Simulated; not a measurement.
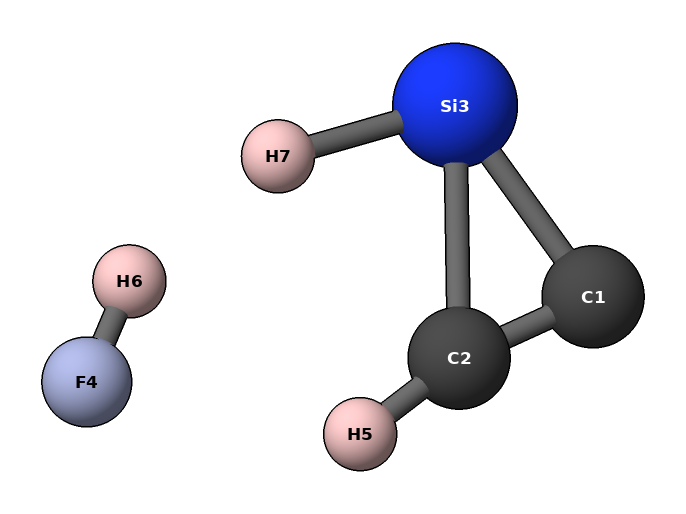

The questions are on Mulliken charges. The computed structure is the end point of a PBE0-D4/def2-TZVP optimisation. No frequency run is at hand to confirm it as a minimum. Properties computed with RKS PBE0-D4/def2-TZVP.

List the Mulliken charges.

```tsv
atom	value (e)
C1	−0.31
C2	−0.06
Si3	0.25
F4	−0.40
H5	0.27
H6	0.39
H7	−0.14
```

Mulliken values depend strongly on the basis set and can even reverse the polarity of a bond.

The PBE0-D4/def2-TZVP run behind this (7 atoms in its input) took 27 s of wall time on 2 threads of Arm Neoverse V1. The host was shared, so the time is rough. The program was a development build.
